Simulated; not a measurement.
# Be3Cr: one candidate structure

Aim: relax Be3Cr from this start, BiF3 (D0_3) type (Fm-3m, No. 225), and see where it ends.

Computed with an electronic-structure code (DFT r2SCAN, scalar-relativistic, plane waves, PAW, unless a step's input says otherwise).

## (1) The system as given

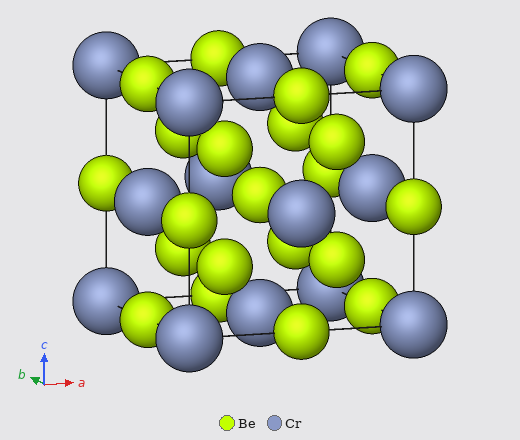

Start, viewed slightly off an axis; beryllium green, chromium light blue. Atoms on the faces are drawn again on the opposite ones. The cell drawn here is the conventional one.

As a file:

```
CELL_PARAMETERS angstrom
0.00000 2.70036 2.70036
2.70036 0.00000 2.70036
2.70036 2.70036 0.00000
ATOMIC_POSITIONS crystal
Be 0.50000 0.50000 0.50000
Be 0.25000 0.25000 0.25000
Be 0.75000 0.75000 0.75000
Cr 0.00000 0.00000 0.00000
```

## (2) A first look at the start

Input file input.yaml:

```yaml
crystal:
  lattice:
    - [0.0, 2.7003561853, 2.7003561853]
    - [2.7003561853, 0.0, 2.7003561853]
    - [2.7003561853, 2.7003561853, 0.0]
  atoms:
    - { symbol: Be, position: [0.5, 0.5, 0.5] }
    - { symbol: Be, position: [0.25, 0.25, 0.25] }
    - { symbol: Be, position: [0.75, 0.75, 0.75] }
    - { symbol: Cr, position: [0.0, 0.0, 0.0], spin: 3.0 }
basis:
  ecutwfc: 500
kpoints:
  mp_grid: { grid: [6, 6, 6] }
hamiltonian:
  xc: r2scan
scf:
  occupations: { method: gaussian, width: 0.1 }
  lower_state_search: "off"
output:
  forces: true
  stress: true
  eigenvalues: true
  populations: true
magnetization:
  spin_polarized: true
```

Run with:

```
> dft run input.yaml --threads 1 --pin off --max-ram 2560MiB --backend cpu --events-out ev --progress --plain --runs-dir out
```

The log of the run (excerpt; [...] marks lines left out):

```text
[...]
this state was not tested for a lower state beside it, because the mixer in use, unlike msr1, does not test its closes by its own steps (another_mixer; see scf.mixing.algorithm and scf.lower_state_search)
SCF converged after 13 iterations
Magnetization: 2.8619 μB (11.4309 up, 8.5691 down)
Absolute magnetization: 3.3931 μB (∫|ρ↑−ρ↓|, with the PAW one-centre terms)
Spin contamination: 0.1579 ħ² per cell (⟨S²⟩ above its minimum at these occupations)
Per-site moments (μB) at R_I (Å): [(-0.08723247132361234, 0.9646630354911984), (-0.019340502341264706, 0.9646630354911986), (-0.019340502341264977, 0.9646630354911984), (2.654714932938188, 0.9646630354911984)]
Free energy (F): -3662.376032 eV
[...]
E sigma→0 (E₀):  -3662.374008 eV
Entropy (-TS):   -0.004048 eV (-1.012 meV/atom)
Fermi energy:    10.206937 eV
[...]
--- Forces (eV/Å), atoms counted from 1 ---
  atom   1  Be     0.00000000    -0.00000000     0.00000000
  atom   2  Be    -0.00000000     0.00000000    -0.00000000
  atom   3  Be     0.00000000     0.00000000    -0.00000000
  atom   4  Cr    -0.00000000     0.00000000     0.00000000
[...]
--- Stress (GPa, compression-positive) ---
       -4.512466       0.000000       0.000000
       -0.000000      -4.512466       0.000000
        0.000000      -0.000000      -4.512466
  P = ⅓ Tr σ = -4.5125 GPa (-45.125 kbar)
--- Band table (eV; the first three rows and the last of 32) ---
  k-point 0 ↑: bands = ["-65.3341", "-35.5211", "-35.5211", "-35.5211", "-0.1062", "6.8442", "6.8442", "6.8442", "8.7089", "8.7089", "13.0575", "13.0575", "13.0575", "15.7483", "15.7483", "15.7483"]
[...]
--- Löwdin populations: 4 sites ---
  site symbol       q [e]    m [muB]
     0     Be      1.0228    -0.0625
     1     Be      1.0912    -0.0332
     2     Be      1.0912    -0.0332
     3     Cr     14.9286     3.2129
  spilling = 0.093310 (of n_electrons = 20.000000)
```

It took 6.6 s on 1 thread of Arm Neoverse V2, shared host; peak memory 0.41 GiB.

Site by site:

```
atom  moment in the atom's sphere (μB)  Löwdin electrons
 Be1                             -0.09              1.02
 Be2                             -0.02              1.09
 Be3                             -0.02              1.09
 Cr4                              2.65             14.93
```

The Löwdin counts miss 1.87 of the 20 electrons, which the atomic orbitals do not span, so they are no charges.

From the probe: pressure -4.5 GPa, largest force 0.00 eV/Å, gap on this mesh none (metal). Stress or forces are large, so a loose relaxation on a coarse mesh comes first.

## (3) Rough relaxation on the coarse mesh

Edit input.yaml of step 2 so:

```diff
@@ -9,3 +9,3 @@
     - { symbol: Be, position: [0.75, 0.75, 0.75] }
-    - { symbol: Cr, position: [0.0, 0.0, 0.0], spin: 3.0 }
+    - { symbol: Cr, position: [0.0, 0.0, 0.0], spin: 2.92 }
 basis:
@@ -26 +26,6 @@
   spin_polarized: true
+relax:
+  adjacent_minimum: "off"
+  f_tol: 0.04
+  max_steps: 70
+  cell: { stress_tol: 0.4 }
```

Run with:

```
> dft run input.yaml --threads 1 --pin off --max-ram 2560MiB --backend cpu --events-out ev --progress --plain --runs-dir out
```

The log of the run:

```text
Warning: RAYON_NUM_THREADS=1 ignored (pool sized by the plan → 1); use --threads N
Engine: dft, aarch64-unknown-linux-gnu
Pseudopotentials: kind: paw
Pseudopotential: Be, paw, valence charge 2, recommended cutoff 500 eV (meta_gga), Be.paw
Pseudopotential: Cr, paw, valence charge 14, recommended cutoff 500 eV (meta_gga), Cr.paw
Functional definition: r2SCAN
  parameter k0 = 0.174
  parameter k1 = 0.065
  parameter a1 = 4.9479
  exchange = r2scan_x(k0 = k0, k1 = k1, a1 = a1)
  correlation = r2scan_c
Crystal: 4 atoms, lattice volume = 39.382 Å³
Basis set: ecut = 500 eV, 965 PW (Γ), exchange–correlation on 120×120×120 points (64 copies of the dense FFT grid, shifted against one another)
Bands: 16, of which v1, the nominal top of the filled ones, is band 10 counted from 1 (9 counted from 0)
Symmetry: 48 space group operations
Space group: Fm-3m (ITA 225), of the structure as read, at distance tolerance 3.4e-5 Å
Magnetic group: BNS 225.116 (UNI 1618), of the structure as read, at distance tolerance 3.4e-5 Å
k-points: 16 of 216
Non-local potential: Be, projectors of the file, l = 0: 2, l = 1: 2, l = 2: 1
Non-local potential: Cr, projectors of the file, l = 0: 3, l = 1: 2, l = 2: 3, l = 3: 1
PAW form: soft (Blöchl's): semilocal exchange-correlation on the pseudo side does not see the compensation charge
PAW frozen core: Be, regenerated for the run's functional (the file was generated under x = pbe(κ = 0.804, μ = 0.2195149727645171), c = pbe(β = 0.06672455060314922))
PAW frozen core: Cr, regenerated for the run's functional (the file was generated under x = pbe(κ = 0.804, μ = 0.2195149727645171), c = pbe(β = 0.06672455060314922))
PAW one-centre angular grid: Be, 302 points (default); XC on 255 of its mesh's 2635 points in the sphere
PAW one-centre angular grid: Cr, 590 points (default); XC on 160 Gauss nodes
Initial density: superposition of atomic densities (chi_scale 0.1, normalization cell)
Starting moments: Σ|m| = 2.92 μB on 1 of 4 sites
Initial wavefunctions: pseudopotential atomic-orbital guess
Functional: x = r2scan, c = r2scan; τ floored in thin density (d = 2e-4 eV/Å³)
SCF iter   1: F=-3648.155453 eV  HF=-3664.964614 eV  |F-HF|=1.68e1  |Δ(HF+E_count)|=         —  Δρ=1.37e-1 (↑1.37e-1 ↓6.03e-2)  dr2=1.87e1  dr2_τ=1.20e-1  dr2_m=6.11e-1  M=1.967 μB ∫|m|=2.132 μB  β_m=0.30  ethr=3.10e-3  ⟨swp⟩=4.9  Hψ=2548  notcnv=0
preconditioner: auto → Kerker (q_TF=auto, 2.437 Å⁻¹)  [metal: Δε(μ)=0.025 eV  Ē_g=8.016 eV  σ=0.100 eV  W_gap=0.14  n_scr=14 (ndim 8)  ℏωp=20.5 eV  f_vac=0.000  D(μ)=2.84/eV (n_scr^D=26)]
spin=Collinear: Kerker preconditioning applied to the charge; magnetization (m = ρ↑ − ρ↓) channel mixes plain (no charge-response kernel on spin).
SCF iter   2: F=-3662.122198 eV  HF=-3662.355241 eV  |F-HF|=2.33e-1  |Δ(HF+E_count)|=    2.61e0  Δρ=2.24e-2 (↑1.68e-2 ↓2.24e-2)  dr2=4.34e-1  dr2_τ=1.26e-2  dr2_m=5.99e-2  M=2.766 μB ∫|m|=3.037 μB  β_m=1.20  ethr=3.10e-3  ⟨swp⟩=2.8  Hψ=1451  notcnv=0  defer=48
Mixer restart at iter 2: flushing history
preconditioner: auto → none  [insulator: Δε(μ)=0.202 eV  Ē_g=7.590 eV  σ=0.100 eV  W_gap=0.57  n_scr=14 (ndim 8)  ℏωp=20.5 eV  f_vac=0.000  D(μ)=0.88/eV (n_scr^D=0)  ε∞_Penn≈8.3]
spin-set hold released at iteration 2 (the charge has settled, or the pull on large starting moments outlasts its swing): the magnetisation degrees of freedom join the quasi-Newton model from the next iteration; the mixer history was flushed
SCF iter   3: F=-3662.225300 eV  HF=-3662.345828 eV  |F-HF|=1.21e-1  |Δ(HF+E_count)|=   9.41e-3  Δρ=2.35e-2 (↑2.35e-2 ↓1.03e-2)  dr2=1.79e-1  dr2_τ=7.50e-3  dr2_m=3.05e-2  M=2.854 μB ∫|m|=3.293 μB  β_m=1.20  ethr=2.17e-3  ⟨swp⟩=2.5  Hψ=1014  notcnv=0  defer=53  κ⁻¹=1.0e0(r=1)
SCF iter   4: F=-3662.351695 eV  HF=-3662.319147 eV  |F-HF|=3.25e-2  |Δ(HF+E_count)|=   2.67e-2  Δρ=7.41e-3 (↑6.47e-3 ↓7.41e-3)  dr2=4.38e-2  dr2_τ=1.44e-3  dr2_m=4.29e-4  M=2.840 μB ∫|m|=3.287 μB  β_m=1.20  ethr=8.93e-4  ⟨swp⟩=2.3  Hψ=887  notcnv=0  defer=53  κ⁻¹=6.2e-2(r=2)
SCF iter   5: F=-3662.370140 eV  HF=-3662.347949 eV  |F-HF|=2.22e-2  |Δ(HF+E_count)|=   2.88e-2  Δρ=3.36e-3 (↑3.36e-3 ↓3.32e-3)  dr2=8.32e-3  dr2_τ=3.61e-4  dr2_m=2.72e-5  M=2.858 μB ∫|m|=3.343 μB  β_m=1.20  ethr=2.19e-4  ⟨swp⟩=2.6  Hψ=1097  notcnv=0  defer=53  κ⁻¹=8.5e-3(r=3)
SCF iter   6: F=-3662.375387 eV  HF=-3662.371043 eV  |F-HF|=4.34e-3  |Δ(HF+E_count)|=   2.31e-2  Δρ=1.21e-3 (↑1.21e-3 ↓7.80e-4)  dr2=1.41e-3  dr2_τ=1.33e-5  dr2_m=3.43e-5  M=2.861 μB ∫|m|=3.379 μB  β_m=1.20  ethr=4.16e-5  ⟨swp⟩=2.0  Hψ=1049  notcnv=0  defer=53  κ⁻¹=1.9e-4(r=4)
SCF iter   7: F=-3662.375712 eV  HF=-3662.374761 eV  |F-HF|=9.52e-4  |Δ(HF+E_count)|=   3.72e-3  Δρ=1.27e-3 (↑1.27e-3 ↓2.63e-4)  dr2=7.54e-4  dr2_τ=9.66e-6  dr2_m=1.47e-4  M=2.861 μB ∫|m|=3.381 μB  β_m=1.20  ethr=7.07e-6  ⟨swp⟩=2.4  Hψ=895  notcnv=0  defer=53  κ⁻¹=5.8e-5(r=5)
SCF iter   8: F=-3662.375958 eV  HF=-3662.375544 eV  |F-HF|=4.14e-4  |Δ(HF+E_count)|=   7.83e-4  Δρ=5.47e-4 (↑5.47e-4 ↓1.50e-4)  dr2=1.84e-4  dr2_τ=1.96e-6  dr2_m=1.73e-5  M=2.862 μB ∫|m|=3.385 μB  β_m=1.20  ethr=3.77e-6  ⟨swp⟩=1.6  Hψ=633  notcnv=0  defer=53  κ⁻¹=1.4e-5(r=6)
SCF iter   9: F=-3662.376013 eV  HF=-3662.375884 eV  |F-HF|=1.30e-4  |Δ(HF+E_count)|=   3.39e-4  Δρ=3.34e-4 (↑3.34e-4 ↓7.92e-5)  dr2=6.23e-5  dr2_τ=6.59e-7  dr2_m=6.86e-6  M=2.862 μB ∫|m|=3.389 μB  β_m=1.20  ethr=9.21e-7  ⟨swp⟩=1.6  Hψ=669  notcnv=0  defer=53  κ⁻¹=9.7e-7(r=7)
SCF iter  10: F=-3662.376027 eV  HF=-3662.376002 eV  |F-HF|=2.44e-5  |Δ(HF+E_count)|=   1.19e-4  Δρ=1.35e-4 (↑1.35e-4 ↓2.98e-5)  dr2=9.91e-6  dr2_τ=1.07e-7  dr2_m=1.11e-6  M=2.862 μB ∫|m|=3.391 μB  β_m=1.20  ethr=3.11e-7  ⟨swp⟩=2.3  Hψ=638  notcnv=0  defer=53  κ⁻¹=1.4e-7(r=8)
SCF iter  11: F=-3662.376031 eV  HF=-3662.376026 eV  |F-HF|=4.97e-6  |Δ(HF+E_count)|=   2.41e-5  Δρ=4.82e-5 (↑4.82e-5 ↓1.13e-5)  dr2=1.15e-6  dr2_τ=1.53e-8  dr2_m=1.69e-7  M=2.862 μB ∫|m|=3.392 μB  β_m=1.20  ethr=4.95e-8  ⟨swp⟩=2.4  Hψ=614  notcnv=0  defer=53  κ⁻¹=8.9e-8(r=8)
SCF iter  12: F=-3662.376032 eV  HF=-3662.376032 eV  |F-HF|=5.36e-7  |Δ(HF+E_count)|=   5.26e-6  Δρ=1.10e-5 (↑1.10e-5 ↓4.10e-6)  dr2=3.75e-8  dr2_τ=1.06e-9  dr2_m=1.38e-8  M=2.862 μB ∫|m|=3.392 μB  β_m=1.20  ethr=5.00e-10  ⟨swp⟩=5.7  Hψ=2331  notcnv=0  κ⁻¹=1.7e-7(r=8)
SCF iter  13: F=-3662.376032 eV  HF=-3662.376032 eV  |F-HF|=2.23e-8  |Δ(HF+E_count)|=   5.90e-7  Δρ=2.16e-6 (↑1.50e-6 ↓2.16e-6)  dr2=2.89e-9  dr2_τ=7.11e-11  dr2_m=1.44e-10  M=2.862 μB ∫|m|=3.393 μB  ethr=1.88e-10  ⟨swp⟩=4.0  Hψ=1671  notcnv=0
SCF 1 converged in 13 iterations: F = -3662.376032 eV  dr2 = 2.89e-9
relax step   1: F+E_penalty+E_count = -3662.37603219 eV  Δ(F+E_penalty+E_count) = +0.000e0 eV  max|allowed force component| = 1.590e-18 eV/Å  Δτ_max = 0.0000 Å  P = -4.513 GPa  Ω = 39.382 Å³  (13 SCF iters, dr2 threshold 1.00e-7 eV, accepted)
[... 16 lines left out ...]
relax step   2: F+E_penalty+E_count = -3662.39549171 eV  Δ(F+E_penalty+E_count) = -1.946e-2 eV  max|allowed force component| = 3.889e-17 eV/Å  Δτ_max = 0.0000 Å  P = -1.204 GPa  Ω = 38.317 Å³  energy of the carried Pulay correction = +2.281e-4 eV  (8 SCF iters, dr2 threshold 4.00e-7 eV, accepted)
[... 11 lines left out ...]
relax step   3: F+E_penalty+E_count = -3662.39693019 eV  Δ(F+E_penalty+E_count) = -1.438e-3 eV  max|allowed force component| = 2.313e-17 eV/Å  Δτ_max = 0.0000 Å  P = +0.048 GPa  Ω = 37.943 Å³  energy of the carried Pulay correction = +3.096e-4 eV  (7 SCF iters, dr2 threshold 4.00e-7 eV, accepted)
[... 10 lines left out ...]
relax step   4: F+E_penalty+E_count = -3662.39666408 eV  Δ(F+E_penalty+E_count) = +2.661e-4 eV  max|allowed force component| = 2.660e-17 eV/Å  Δτ_max = 0.0000 Å  P = +0.041 GPa  Ω = 37.943 Å³  stress off target by 4.12e-2 GPa  SCF on the basis re-selected at this cell (its energy is not comparable with the rows above)  (6 SCF iters)
basis re-selected at this cell: Δ(F+E_penalty+E_count) = +2.661e-4 eV, ΔP = -0.007 GPa vs the last step (what re-selecting the basis moved, of the pressure what is left beyond the Pulay correction that the steps carried, after the strain that the cell walked since its last selection, with what the two solves' SCF thresholds leave and, on support functions, any second-order correction that the steps lacked; it is no measure of the basis error at this ecutwfc). This SCF's stress stands 4.12e-2 GPa from its target on what of the cell is left free (relax.cell.stress_tol is 4.00e-1 GPa) and its largest allowed force component is 2.66e-17 eV/Å (relax.f_tol is 4.00e-2 eV/Å): within both
SCF converged after 6 iterations
Stability not checked: this state was not tested for a lower state beside it, because the mixer in use, unlike msr1, does not test its closes by its own steps (another_mixer; see scf.mixing.algorithm and scf.lower_state_search)
Magnetization: 2.8538 μB (11.4269 up, 8.5731 down)
Absolute magnetization: 3.3333 μB (∫|ρ↑−ρ↓|, with the PAW one-centre terms)
Spin contamination: 0.1433 ħ² per cell (⟨S²⟩ above its minimum at these occupations)
Per-site moments (μB) at R_I (Å): [(-0.0802530379942615, 0.9527745988271351), (-0.01199899055215993, 0.9527745988271354), (-0.01199899055215967, 0.9527745988271351), (2.604522664227084, 0.9527745988271354)]
Free energy (F): -3662.396664 eV
Harris-Foulkes:  -3662.396664 eV  (|F-HF|=8.85e-10)
Internal energy: -3662.392262 eV  (E = F + TS)
E sigma→0 (E₀):  -3662.394463 eV
Entropy (-TS):   -0.004402 eV (-1.100 meV/atom)
Fermi energy:    10.729484 eV
--- Per-component energies (eV) ---
  E_band       = -241.016078
  E_kinetic    = 404.950138
  E_local      = -1887.499169  (includes V_loc(G=0)·N_el)
  E_nonlocal   = 97.035809
  E_hartree    = 826.515946
  E_xc         = -193.396251
  E_vxc        = -265.854039  (∫ρ·V_xc dr)
  E_paw        = -1389.805213  (= ΣΔE_a)
  E_vpaw       = -258.140194  (= ΣTr[D̂ρ^β])
  E_aug_tail   = 0.000206  (compensation charges beyond the density's cutoff)
  E_vtau       = 15.460026  (kinetic-family band-sum trace: ∫τ·v_τ [+ j·A + Jᵃ·Aᵃ] dr)
  E_ewald      = -1519.885319
  E_core_change = -0.308408  (= ΣΔE_core)
  E_smearing   = -0.004402  (= −TS)
  E_closure    = -0.000000  (closes the sum)
  Σ components = -3662.396664   (vs F -3662.396664, Δ=0.00e0)
--- Forces (eV/Å), atoms counted from 1 ---
  atom   1  Be     0.00000000    -0.00000000    -0.00000000
  atom   2  Be    -0.00000000    -0.00000000    -0.00000000
  atom   3  Be     0.00000000     0.00000000     0.00000000
  atom   4  Cr    -0.00000000     0.00000000     0.00000000
  max |Σ_I F_I| component: 6.94e-18 eV/Å
--- Stress (GPa, compression-positive) ---
        0.041203      -0.000000      -0.000000
       -0.000000       0.041203      -0.000000
       -0.000000      -0.000000       0.041203
  P = ⅓ Tr σ = 0.0412 GPa (0.412 kbar)
--- Band table (eV; the first three rows and the last of 32) ---
  k-point 0 ↑: bands = ["-64.8441", "-35.0374", "-35.0374", "-35.0374", "0.1557", "7.1932", "7.1932", "7.1932", "9.1524", "9.1524", "13.5470", "13.5470", "13.5470", "16.4039", "16.4039", "16.4039"]
  k-point 1 ↑: bands = ["-64.8439", "-35.0414", "-35.0381", "-35.0381", "0.5585", "6.7690", "7.2987", "7.2987", "8.9001", "8.9001", "12.0188", "13.7848", "13.7848", "15.8071", "15.8071", "15.9309"]
  k-point 2 ↑: bands = ["-64.8435", "-35.0495", "-35.0395", "-35.0395", "1.7223", "5.4669", "7.2718", "7.2718", "8.9616", "8.9616", "10.0504", "13.4378", "13.4378", "14.8747", "14.8747", "16.0167"]
  k-point 15 ↓: bands = ["-61.1693", "-31.3662", "-31.3610", "-31.3583", "4.7485", "5.3743", "6.4029", "6.7534", "10.4201", "12.1098", "12.5614", "12.6870", "13.5936", "17.7844", "18.1243", "19.4506"]
--- Relaxed structure (3 steps of the walk, 3 accepted, 1 SCFs on fresh bases) ---
  F+E_penalty+E_count = -3662.39666408 eV   max|allowed force component| = 2.660e-17 eV/Å   (the final SCF, on the basis selected at the relaxed cell)
  cell:  # Å, volume = 37.9434 Å³
    - [-1.7833802115134566e-34, 2.6670771932600457, 2.6670771932600457]
    - [2.6670771932600457, -1.4012273090462873e-34, 2.6670771932600457]
    - [2.6670771932600457, 2.6670771932600457, -2.1655331139806256e-34]
  atoms:
    - { symbol: Be, position: [0.5, 0.5, 0.5] }
    - { symbol: Be, position: [0.25, 0.25, 0.25] }
    - { symbol: Be, position: [0.7499999999999999, 0.7499999999999999, 0.7499999999999999] }
    - { symbol: Cr, position: [1.931481504019277e-34, -2.2610988809001537e-34, -1.0902142624528672e-34] }
--- Löwdin populations: 4 sites ---
  site symbol       q [e]    m [muB]
     0     Be      1.0192    -0.0587
     1     Be      1.0884    -0.0289
     2     Be      1.0884    -0.0289
     3     Cr     14.9600     3.1702
  spilling = 0.092199 (of n_electrons = 20.000000)
```

Wall time 19 s (1 thread of Arm Neoverse V2, shared host); peak memory 0.43 GiB.

Relaxation path:

| step | energy from step 1 (eV/cell) | largest force component (eV/Å) | pressure (GPa) | volume (Å³) |
| --- | --- | --- | --- | --- |
| 1 | 0.0000 | 0.0000 | -4.51 | 39.38 |
| 2 | -0.0195 | 0.0000 | -1.20 | 38.32 |
| 3 | -0.0209 | 0.0000 | 0.05 | 37.94 |
| 4 | -0.0206 | 0.0000 | 0.04 | 37.94 |

Step 1 is the start. Step 4 repeats the geometry before it on a plane-wave basis chosen anew for that cell, so its energy need not be comparable with the rows above.

Lengths and angles in the start's conventional setting:

|  | before | after | change |
| --- | --- | --- | --- |
| a (Å) | 5.401 | 5.334 | -1.2 % |
| b (Å) | 5.401 | 5.334 | -1.2 % |
| c (Å) | 5.401 | 5.334 | -1.2 % |
| volume (Å³/atom) | 9.85 | 9.49 | -3.7 % |
| shortest distance (Å) | 2.339 | 2.310 | -1.2 % |
| space group (0.01 Å) | Fm-3m | Fm-3m | same |

Forces and stress were held to the start's 48 operations: a distortion of lower symmetry was not tested.

Per atom:

```
atom  moment in the atom's sphere (μB)  Löwdin electrons
 Be1                             -0.08              1.02
 Be2                             -0.01              1.09
 Be3                             -0.01              1.09
 Cr4                              2.60             14.96
```

The Löwdin counts miss 1.84 of the 20 electrons, which the atomic orbitals do not span, so they are no charges.

(Part 1 of 2 ends here.)
